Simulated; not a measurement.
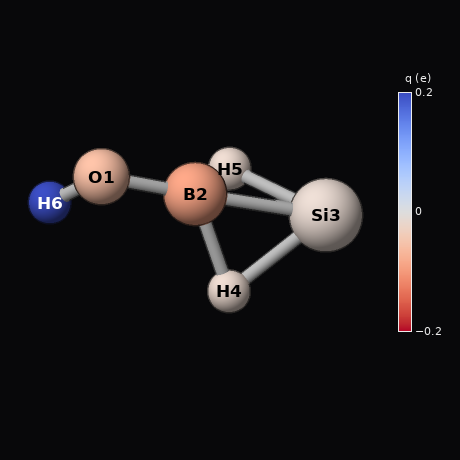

Atoms are coloured by their Mulliken charges. The geometry was computed by an optimisation with PBE-D4/def2-SVP. No frequency run is at hand to confirm it as a minimum. Level of theory: RKS PBE-D4/def2-SVP.

Give the Mulliken charges atom by atom.

| atom | value (e) |
| --- | --- |
| O1 | −0.06 |
| B2 | −0.09 |
| Si3 | −0.01 |
| H4 | −0.02 |
| H5 | −0.02 |
| H6 | 0.20 |

Mulliken values depend strongly on the basis set and can even reverse the polarity of a bond.

The run behind this (6 atoms in its input) took 22 s of wall time on 2 threads of Arm Neoverse V2. The host was shared, so the time is rough. The program was a development build.
